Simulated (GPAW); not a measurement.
# Core-hole calculation of the N K edge in Cr3SnN (Pm-3m)

Aim: the near-edge shape at the N K edge of Cr3SnN (Pm-3m), and what the core hole does to it.

Main program and level: GPAW 26.7.0; X-ray absorption from dipole matrix elements to empty bands, plane-wave PAW LDA.

## 1. Starting point

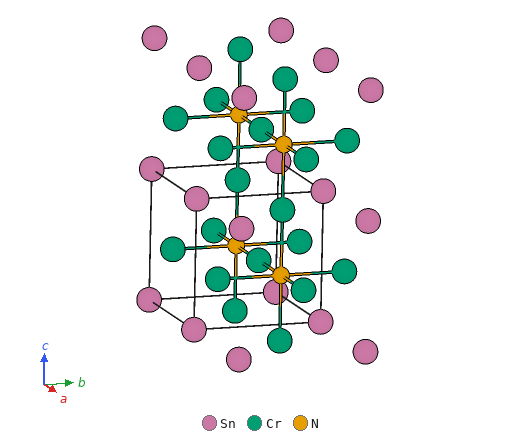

The cell as given, slightly off an axis (tin pink, chromium teal, nitrogen orange). 2×1×2 cells are drawn. Some periodic images of atoms are drawn too.

Coordinates:

```cif
data_structure
_symmetry_space_group_name_H-M 'Pm-3m'
_symmetry_Int_Tables_number 221
_cell_length_a 3.9369
_cell_length_b 3.9369
_cell_length_c 3.9369
_cell_angle_alpha 90.000
_cell_angle_beta 90.000
_cell_angle_gamma 90.000
_cell_volume 61.02
loop_
_atom_site_label
_atom_site_type_symbol
_atom_site_symmetry_multiplicity
_atom_site_Wyckoff_symbol
_atom_site_fract_x
_atom_site_fract_y
_atom_site_fract_z
_atom_site_occupancy
Sn1 Sn 1 a 0.00000 0.00000 0.00000 1
Cr1 Cr 3 c 0.50000 0.50000 0.00000 1
N1 N 1 b 0.50000 0.50000 0.50000 1
```

## 2. Ground state of the crystal

The ground state comes first: it tells whether the system has a gap, which decides how the excited electron is treated.

The input, scf.py:

```python
import numpy as np
from ase import Atoms
from ase.parallel import parprint, paropen
from gpaw import GPAW, PW, FermiDirac, Mixer, MixerDif, setup_paths
from gpaw.test import gen
setup_paths.insert(0, '.')
gen('N', name='nch1s', xcname='LDA', corehole=(1, 0, 0), write_xml=True)
from gpaw.mpi import world
world.barrier()

atoms = Atoms('SnCr3N',
    cell=[[3.936886, 0, 0],
     [0, 3.936886, 0],
     [0, 0, 3.936886]],
    scaled_positions=[[0, 0, 0],
     [0.5, 0.5, 0],
     [0, 0.5, 0.5],
     [0.5, 0, 0.5],
     [0.5, 0.5, 0.5]],
    magmoms=[0.0, 3.0, -3.0, 3.0, 0.0],
    pbc=True)
atoms.calc = calc = GPAW(legacy_gpaw=True, mode=PW(500, force_complex_dtype=True), xc='LDA', setups={4: 'nch1s'},
    kpts={'size': (6, 6, 6), 'gamma': True}, occupations=FermiDirac(0.05),
    charge=0, mixer=MixerDif(0.05, 8, 50), maxiter=150,
    convergence={'density': 0.0001, 'eigenstates': 1e-6}, txt='scf.txt')
energy = atoms.get_potential_energy() + calc.get_reference_energy()
ef = calc.get_fermi_level()
out = dict(energy=energy, fermi=ef, forces=atoms.get_forces().tolist(), magmoms=atoms.get_magnetic_moments().tolist())
parprint(f'all-electron energy {energy:.4f} eV, Fermi level {ef:.4f} eV')
ev = np.array([[calc.get_eigenvalues(k, s) for k in range(len(calc.get_ibz_k_points()))] for s in range(calc.get_number_of_spins())])
out['homo'], out['lumo'], out['counts'] = ev[ev < ef].max(), ev[ev > ef].min(), sorted(set((ev < ef).sum((0, 2)).tolist()))
out['filled'] = (ev[:, 0] < ef).sum(1).tolist()
import json
with paropen('out.json', 'w') as f:
    json.dump(out, f)
```

Started as:

```sh
> OMP_NUM_THREADS=1 mpirun -n 4 gpaw python scf.py
```

Numbers of over 12 decimals in the logs are rounded to 6 here.

What it wrote:

```text
Input parameters:
  convergence: {density: 0.0001,
                eigenstates: 1e-06}
  kpts: {gamma: True,
         size: (6, 6, 6)}
  maxiter: 150
  mixer: {backend: pulay,
          beta: 0.05,
          method: difference,
          nmaxold: 8,
          weight: 50}
  mode: {ecut: 500.0,
         force_complex_dtype: True,
         name: pw}
  occupations: {fixmagmom: False,
                name: fermi-dirac,
                width: 0.05}
  setups: {4: nch1s}

Initialize ...

[... PAW data sets ...]

Reference energy: -254916.511340  # eV

Spin-polarized calculation.
Initial magnetic moment: 3.000000

[... convergence settings ...]
Symmetries present (total): 16
  [... symmetry matrices ...]

216 k-points: 6 x 6 x 6 Monkhorst-Pack grid + [1/12,1/12,1/12]
40 k-points in the irreducible part of the Brillouin zone
       k-points in crystal coordinates                weights
   0:     0.00000000    0.00000000    0.00000000          1/216
   1:     0.00000000    0.16666667    0.00000000          4/216
   2:     0.00000000    0.16666667    0.16666667          4/216
   3:     0.00000000    0.33333333    0.00000000          4/216
   4:     0.00000000    0.33333333    0.16666667          8/216
   5:     0.00000000    0.33333333    0.33333333          4/216
   6:     0.00000000    0.50000000    0.00000000          2/216
   7:     0.00000000    0.50000000    0.16666667          4/216
   8:     0.00000000    0.50000000    0.33333333          4/216
   9:     0.00000000    0.50000000    0.50000000          1/216
          ...
  39:     0.50000000    0.50000000    0.50000000          1/216

Wave functions: Plane wave expansion
  Cutoff energy: 500.000 eV
  Number of coefficients (min, max): 1534, 1596
  Pulay-stress correction: 0.000000 eV/Ang^3 (de/decut=0.000000)
  Using FFTW library
  Wavefunction extrapolation:
    Improved wavefunction reuse through dual PAW basis

Occupation numbers: Fermi-Dirac:
  width: 0.0500  # eV

Eigensolver
   Davidson(niter=2)

Densities:
  Coarse grid: 21*21*21 grid
  Fine grid: 42*42*42 grid
  Total Charge: 0.000000

Density mixing:
  Method: difference
  Backend: pulay
  Linear mixing parameter: 0.05
  old densities: 8
  Width of damping distribution: 1.1
  Damping of long wavelength oscillations: 50

[... Hamiltonian set-up ...]
Number of atoms: 5
Number of atomic orbitals: 40
Number of bands in calculation: 28
Number of valence electrons: 37
Bands to converge: occupied

... initialized

Initializing position-dependent things.

Density initialized from atomic densities
Creating initial wave functions:
  28 bands from LCAO basis set

Positions:
   0 Sn     0.000000    0.000000    0.000000    ( 0.0000,  0.0000,  0.0000)
   1 Cr     1.968443    1.968443    0.000000    ( 0.0000,  0.0000,  3.0000)
   2 Cr     0.000000    1.968443    1.968443    ( 0.0000,  0.0000, -3.0000)
   3 Cr     1.968443    0.000000    1.968443    ( 0.0000,  0.0000,  3.0000)
   4 N      1.968443    1.968443    1.968443    ( 0.0000,  0.0000,  0.0000)

Unit cell:
           periodic     x           y           z      points  spacing
  1. axis:    yes    3.936886    0.000000    0.000000    21     0.1875
  2. axis:    yes    0.000000    3.936886    0.000000    21     0.1875
  3. axis:    yes    0.000000    0.000000    3.936886    21     0.1875

  Lengths:   3.936886   3.936886   3.936886
  Angles:   90.000000  90.000000  90.000000

Effective grid spacing dv^(1/3) = 0.1875

iter:   1   -47.446720                   +2.9927
iter:   2   -47.139581   -0.83  -1.25    +2.1184
iter:   3   -46.008943   -0.48  -1.32    +1.1631
iter:   4   -46.037528   -1.06  -1.63    +1.0651
iter:   5   -46.039037   -1.79  -1.64    +0.9755
iter:   6   -45.996944   -1.89  -1.82    +0.8315
iter:   7   -46.009413   -2.35  -2.32    +0.6356
iter:   8   -46.027760   -2.47  -2.38    +0.3553
iter:   9   -46.030764   -2.83  -2.26    +0.3173
iter:  10   -46.027393c  -2.83  -2.24    +0.2492
[... 107 further cycles ...]
iter: 118   -46.007350c  -5.50  -3.55    +0.2296
iter: 119   -46.007354c  -5.70  -3.58    +0.2328
iter: 120   -46.007346c  -5.82  -3.59    +0.2301
iter: 121   -46.007355c  -5.84  -3.60    +0.2308
iter: 122   -46.007335c  -5.92  -3.69    +0.2339
iter: 123   -46.007315c  -5.78  -3.80    +0.2293
iter: 124   -46.007309c  -5.97  -3.69    +0.2297
iter: 125   -46.007281c  -5.64  -3.93    +0.2311
iter: 126   -46.007303c  -5.87  -4.00    +0.2290
iter: 127   -46.007297c  -6.27c -4.03c   +0.2282

Converged after 127 iterations.

Dipole moment: (0.000000, 0.000000, -0.000000) |e|*Ang

Total magnetic moment: (0.000000, 0.000000, 0.228162)
Local magnetic moments:
   0 Sn ( 0.000000,  0.000000, -0.005048)
   1 Cr ( 0.000000,  0.000000,  0.177907)
   2 Cr ( 0.000000,  0.000000, -0.131876)
   3 Cr ( 0.000000,  0.000000,  0.177907)
   4 N  ( 0.000000,  0.000000, -0.003566)

Energy contributions relative to reference atoms: (reference = -254916.511340)

Kinetic:        -31.368049
Potential:      +17.062859
External:        +0.000000
XC:             -31.923331
Entropy (-ST):   -0.053214
Local:           +0.247830
SIC:             +0.000000
--------------------------
Free energy:    -46.033904
Extrapolated:   -46.007297

Spin contamination: 0.160436 electrons
Showing only first 2 kpts
                      Up                     Down
 Kpt  Band  Eigenvalues  Occupancy  Eigenvalues  Occupancy
  0    16     10.74887    0.95355     10.92038    0.39934
  0    17     10.86336    0.67529     10.92038    0.39934
  0    18     11.23115    0.00133     11.28922    0.00042
  0    19     11.29567    0.00037     11.35548    0.00011

  1    16     10.53698    0.99930     10.58061    0.99832
  1    17     10.60306    0.99737     10.65167    0.99308
  1    18     10.64700    0.99369     10.82060    0.83025
  1    19     11.27422    0.00056     11.30105    0.00033

Fermi level: 10.89997

No gap
No difference between direct/indirect transitions

Forces in eV/Ang:
  0 Sn    0.00000    0.00000    0.00000
  1 Cr   -0.00000    0.00000    0.00000
  2 Cr    0.00000    0.00000    0.00000
  3 Cr   -0.00000    0.00000    0.00000
  4 N     0.00000    0.00000    0.00000
Scalar-relativistic atomic LDA calculation for N (Nitrogen, Z=7)
Core hole in 1s state (1s occupation: 2.0)
300 radial gridpoints.
|------------------------------------------------|
|------------------------------------------------|
[... the atom generator's iteration count ...]

Energy contributions:
-------------------------
Kinetic:      +53.816217
XC:            -6.142385
Potential:   -101.727472
-------------------------
Total:        -54.053639

state      eigenvalue         ekin         rmax
-----------------------------------------------
1s^2.0 :   -14.019608    21.782698        0.149
2s^2.0 :    -0.676924     2.368146        1.016
2p^3.0 :    -0.265967     1.838177        0.965
-----------------------------------------------
(units: Bohr and Hartree)

Generating PAW setup
Kinetic energy of the core from tauc = 43.592016
Cutoffs:
rc(s)=1.140
rc(p)=1.000
rc(d)=1.090
rc(vbar)=1.120
rc(comp)=1.090
rc(nct)=1.140

Kinetic energy of the core states: 43.565395
Charge: 0.0
Core electrons: 2.0
Valence electrons: 5.0
Pseudo-core charge: 0.013034
Shape function alpha=8.417
Pseudo-electron charge 5.012684
state    eigenvalue         norm
--------------------------------
2s(2) :    -0.676924     1.071713
*s    :     0.323076
2p(3) :    -0.265967     0.952074
*p    :     0.734033
*d    :     0.000000
--------------------------------

Diagonalizing with gridspacing h=0.050

state   all-electron     PAW
-------------------------------
2s:      -0.676924    -0.677975
2p:      -0.265967    -0.268121
*d:                    0.048644
*f:                    0.076426
-------------------------------
all-electron energy -254962.5186 eV, Fermi level 10.9000 eV
```

The job ended after 1.9 min (4 MPI ranks of Intel Xeon Platinum 8488C (Sapphire Rapids), shared host; peak memory 0.27 GiB).

The mesh shows no gap, so the system is treated as a metal and the core electron is put at the Fermi level (neutral cell).

## 3. Spectrum without a core hole, N atom 5

Without a hole the spectrum is the empty density of states of the right symmetry on the absorber, weighted by matrix elements. It needs only the small cell and serves as the baseline. The data set with a hole of occupation 0 only carries the core orbital.

The absorber has 6 Cr at 1.97 Å (octahedral, site symmetry m-3m).

The input, xas.py:

```python
import numpy as np
from ase import Atoms
from ase.parallel import parprint, paropen
from gpaw import GPAW, PW, FermiDirac, Mixer, MixerDif, setup_paths
from gpaw.test import gen
setup_paths.insert(0, '.')
gen('N', name='nch1s', xcname='LDA', corehole=(1, 0, 0), write_xml=True)
from gpaw.mpi import world
world.barrier()

atoms = Atoms('SnCr3N',
    cell=[[3.936886, 0, 0],
     [0, 3.936886, 0],
     [0, 0, 3.936886]],
    scaled_positions=[[0, 0, 0],
     [0.5, 0.5, 0],
     [0, 0.5, 0.5],
     [0.5, 0, 0.5],
     [0.5, 0.5, 0.5]],
    magmoms=[0.0, 3.0, -3.0, 3.0, 0.0],
    pbc=True)
atoms.calc = calc = GPAW(legacy_gpaw=True, mode=PW(500, force_complex_dtype=True), xc='LDA', setups={4: 'nch1s'},
    kpts={'size': (9, 9, 9), 'gamma': True}, occupations=FermiDirac(0.1),
    charge=0, mixer=MixerDif(0.05, 8, 50), maxiter=150,
    convergence={'density': 0.0001, 'eigenstates': 1e-6}, txt='scf.txt')
energy = atoms.get_potential_energy() + calc.get_reference_energy()
ef = calc.get_fermi_level()
out = dict(energy=energy, fermi=ef, forces=atoms.get_forces().tolist(), magmoms=atoms.get_magnetic_moments().tolist())
parprint(f'all-electron energy {energy:.4f} eV, Fermi level {ef:.4f} eV')
ev = np.array([[calc.get_eigenvalues(k, s) for k in range(len(calc.get_ibz_k_points()))] for s in range(calc.get_number_of_spins())])
out['homo'], out['lumo'], out['counts'] = ev[ev < ef].max(), ev[ev > ef].min(), sorted(set((ev < ef).sum((0, 2)).tolist()))
out['filled'] = (ev[:, 0] < ef).sum(1).tolist()

from ase.units import Ha
from gpaw.xas import dipole_matrix_elements
nb = int(calc.get_number_of_electrons() / 2) + 55
top, nb = nb, nb + 8 + nb // 12
nscf = calc.fixed_density(kpts={'size': (6, 6, 6), 'gamma': True}, nbands=nb,
    convergence={'bands': top, 'eigenstates': 5e-3}, maxiter=60, txt='nscf.txt')
cell = atoms.cell.array
ops = [cell.T @ U.T @ np.linalg.inv(cell.T) for U in nscf.wfs.kd.symmetry.op_scc]
E = np.arange(-25, 34, 0.1)
fwhm = np.interp(E, [4, 25], [0.9, 3.5])
Y, X, zero, highest = 0, 0, 1e9, 1e9
for spin in range(nscf.get_number_of_spins()):
    wfs = nscf.wfs
    mine = wfs.bd.get_slice()  # this rank's bands
    A = dipole_matrix_elements(wfs.setups[4])
    eps = np.zeros((wfs.kd.nibzkpts, nb))
    d = np.zeros((3, A.shape[1], wfs.kd.nibzkpts, nb), complex)
    for kpt in wfs.kpt_u:
        if kpt.s == spin and 4 in kpt.P_ani:
            eps[kpt.k, mine] = kpt.eps_n * Ha
            d[:, :, kpt.k, mine] = (kpt.weight * wfs.nspins / 2) ** 0.5 * np.inner(A, kpt.P_ani[4])
    world.sum(eps)
    world.sum(d)
    T = np.einsum('amkn,bmkn->abkn', d, d.conj()).real
    T = sum(np.einsum('ai,ijkn,bj->abkn', R, T, R) for R in ops) / len(ops)
    empty = eps > ef
    zero, highest = min(zero, eps[empty].min()), min(highest, eps[:, top - 1].min())
    lines = [(eps, T, empty)] if spin == 0 else lines + [(eps, T, empty)]
for eps, T, empty in lines:
    f = np.einsum('aakn->akn', T).reshape(3, -1)
    x = eps.ravel() - zero
    w = np.interp(x, E, fwhm) / 2.35482
    g = np.exp(-0.5 * ((E[:, None] - x) / w) ** 2) / (w * (2 * np.pi) ** 0.5)
    Y = Y + (f * empty.ravel()) @ g.T
    X = X + (f * ~empty.ravel()) @ g.T
out.update(E=E.round(2).tolist(), xas=Y.tolist(), xes=X.tolist(), zero=zero, valid=highest - zero, nk=len(eps), nb=nb)
for i in range(0, len(E), 10):
    parprint(f'{E[i]:7.2f}', *(f'{v:10.3e}' for v in Y[:, i]))
import json
with paropen('out.json', 'w') as f:
    json.dump(out, f)
```

Started as:

```sh
> OMP_NUM_THREADS=1 mpirun -n 4 gpaw python xas.py
```

What it wrote:

```text
Input parameters:
  convergence: {density: 0.0001,
                eigenstates: 1e-06}
  kpts: {gamma: True,
         size: (9, 9, 9)}
  maxiter: 150
  mixer: {backend: pulay,
          beta: 0.05,
          method: difference,
          nmaxold: 8,
          weight: 50}
  mode: {ecut: 500.0,
         force_complex_dtype: True,
         name: pw}
  occupations: {fixmagmom: False,
                name: fermi-dirac,
[...]
2s:      -0.676924    -0.677975
2p:      -0.265967    -0.268121
*d:                    0.048644
*f:                    0.076426
-------------------------------
all-electron energy -254962.5209 eV, Fermi level 10.9100 eV
 -25.00 4.138e-252 4.191e-252 4.191e-252
 -24.00 2.319e-242 2.352e-242 2.352e-242
 -23.00 8.277e-233 8.403e-233 8.403e-233
 -22.00 1.881e-223 1.911e-223 1.911e-223
[...]
32.00  2.228e-04  2.228e-04  2.228e-04
  33.00  2.273e-04  2.273e-04  2.273e-04
[key lines of the parts left out:]
Converged after 110 iterations.
Dipole moment: (-0.000000, -0.000000, -0.000000) |e|*Ang
Free energy:    -46.118195
Fermi level: 10.91003
```

Run time: 3.1 min. Hardware: 4 MPI ranks; peak memory 0.41 GiB; 13 min of CPU time.

The N K spectrum, N atom 5, no core hole (energy from the lowest empty level; intensity scaled to a mean of 1 over the first 20 eV):

| E (eV) | intensity |
| --- | --- |
| -2.0 | 0.00 |
| -0.5 | 0.02 |
| 1.0 | 1.06 |
| 2.5 | 1.79 |
| 4.0 | 1.95 |
| 5.5 | 0.74 |
| 7.0 | 1.15 |
| 8.5 | 1.39 |
| 10.0 | 0.57 |
| 11.5 | 0.58 |
| 13.0 | 1.07 |
| 14.5 | 1.13 |
| 16.0 | 0.84 |
| 17.5 | 0.40 |
| 19.0 | 0.45 |
| 20.5 | 0.62 |
| 22.0 | 0.62 |
| 23.5 | 0.54 |
| 25.0 | 0.63 |
| 26.5 | 0.80 |
| 28.0 | 0.76 |
| 29.5 | 0.65 |

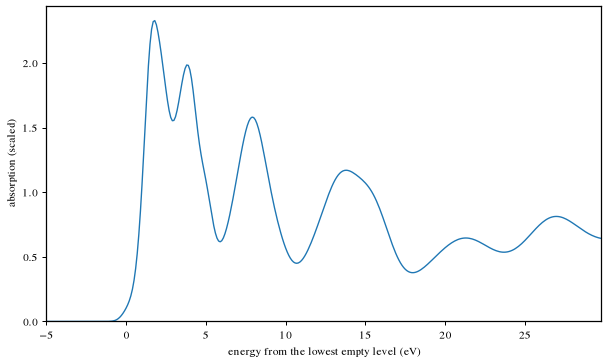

The N K edge, N atom 5, no core hole: main maxima at 1.8, 3.8 and 7.9 eV.

Main maxima below 24 eV (height): 1.8 eV (2.33), 3.8 eV (1.98), 7.9 eV (1.58), 13.8 eV (1.17) and 21.3 eV (0.65). A K edge sees empty p states; the first features are N p mixed into the empty d states of the Cr neighbours, and the broad ones above probably into the cations' higher empty bands.

The same matrix elements for filled bands give the N K emission of N atom 5 (ground-state approximation; energy from the lowest empty level, largest value 1):

| E (eV) | emission |
| --- | --- |
| -24.0 | 0.00 |
| -22.5 | 0.00 |
| -21.0 | 0.00 |
| -19.5 | 0.00 |
| -18.0 | 0.00 |
| -16.5 | 0.00 |
| -15.0 | 0.00 |
| -13.5 | 0.00 |
| -12.0 | 0.00 |
| -10.5 | 0.00 |
| -9.0 | 0.05 |
| -7.5 | 0.37 |
| -6.0 | 0.97 |
| -4.5 | 0.34 |
| -3.0 | 0.06 |
| -1.5 | 0.05 |
| 0.0 | 0.05 |
| 1.5 | 0.00 |
| 3.0 | 0.00 |

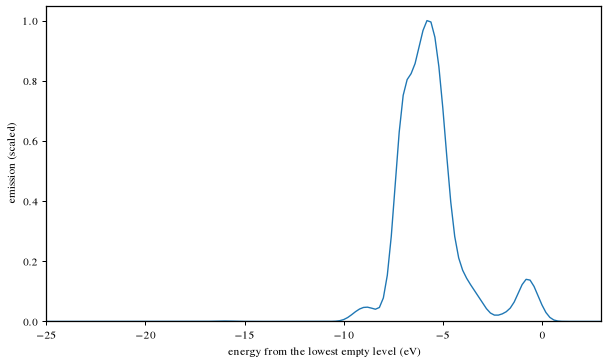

X-ray emission from the filled bands.

Emission maxima: -5.8 eV (1.00) and -0.8 eV (0.14).

## 4. Supercell without a hole, the energy reference

The photon energy needs a difference of total energies, so the cell and mesh of the coming hole run are first run without a hole.

scf.py, as its differences from that of step 2:

```diff
@@ -10,15 +10,20 @@
 
-atoms = Atoms('SnCr3N',
-    cell=[[3.936886, 0, 0],
-     [0, 3.936886, 0],
-     [0, 0, 3.936886]],
+atoms = Atoms('Sn2Cr6N2',
+    cell=[[3.936886, 0, 3.936886],
+     [0, 3.936886, 3.936886],
+     [-3.936886, 0, 3.936886]],
     scaled_positions=[[0, 0, 0],
+     [0.5, 0, 0.5],
+     [0, 0.5, 0.5],
      [0.5, 0.5, 0],
-     [0, 0.5, 0.5],
-     [0.5, 0, 0.5],
-     [0.5, 0.5, 0.5]],
-    magmoms=[0.0, 3.0, -3.0, 3.0, 0.0],
+     [0, 0.5, 0],
+     [0.5, 0.5, 0.5],
+     [0.5, 0, 0],
+     [0, 0, 0.5],
+     [0.25, 0.5, 0.75],
+     [0.75, 0.5, 0.25]],
+    magmoms=[0.0, 0.0, 3.0, 3.0, -3.0, -3.0, 3.0, 3.0, 0.0, 0.0],
     pbc=True)
-atoms.calc = calc = GPAW(legacy_gpaw=True, mode=PW(500, force_complex_dtype=True), xc='LDA', setups={4: 'nch1s'},
-    kpts={'size': (6, 6, 6), 'gamma': True}, occupations=FermiDirac(0.05),
+atoms.calc = calc = GPAW(legacy_gpaw=True, mode=PW(500, force_complex_dtype=True), xc='LDA', setups={8: 'nch1s'},
+    kpts={'size': (5, 5, 5), 'gamma': True}, occupations=FermiDirac(0.1),
     charge=0, mixer=MixerDif(0.05, 8, 50), maxiter=150,
```

Started as:

```sh
> OMP_NUM_THREADS=1 mpirun -n 4 gpaw python scf.py
```

What it wrote:

```text
Input parameters:
  convergence: {density: 0.0001,
                eigenstates: 1e-06}
  kpts: {gamma: True,
         size: (5, 5, 5)}
  maxiter: 150
  mixer: {backend: pulay,
          beta: 0.05,
          method: difference,
          nmaxold: 8,
          weight: 50}
  mode: {ecut: 500.0,
         force_complex_dtype: True,
         name: pw}
  occupations: {fixmagmom: False,
                name: fermi-dirac,
                width: 0.1}
  setups: {8: nch1s}

Initialize ...

[... PAW data sets ...]

Reference energy: -509833.022679  # eV

Spin-polarized calculation.
[...]
iter: 148   -92.071122c  -4.75  -3.88    +0.1767
iter: 149   -92.036781   -5.52  -3.54    +0.1768
iter: 150   -92.051349c  -5.38  -3.64    +0.1802

Did not converge!

Here are some tips:

1) Make sure the geometry and spin-state is physically sound.
2) Use less aggressive density mixing.
3) Solve the eigenvalue problem more accurately at each scf-step.
4) Use a smoother distribution function for the occupation numbers.
5) Try adding more empty states.
6) Use enough k-points.
7) Don't let your structure optimization algorithm take too large steps.
8) Solve the Poisson equation more accurately.
9) Better initial guess for the wave functions.

See details here:

Errorcode: 42
```

It took 4.6 min on 4 MPI ranks; peak memory 0.27 GiB.

No converged result was reached; the numbers in the log don't describe the system.

The iterations didn't settle within their limit, so this step gives no result.

(Continued in part 2 of 2.)

[Banner, clock and machine lines of the logs are left out without a mark of their own.]

[Logs are printed without paths, hosts, clocks, repeated set-up lines and the standing remarks that a program may print on its own settings, such as how far it seeks lower states.]

[Hosts, paths, dates, database ids (printed as entryN), source tags and the programs' standing remarks are cut or masked in the printed files.]

[Lists of maxima count a maximum above −3 eV only where it reaches 4 % of the highest in the window and stands out from its surroundings by 2 % of it (1.5 % where it reaches 55 %); shoulders and weaker maxima are passed over, and of the rest the first, up to two pre-edge ones and the few strongest are named.]
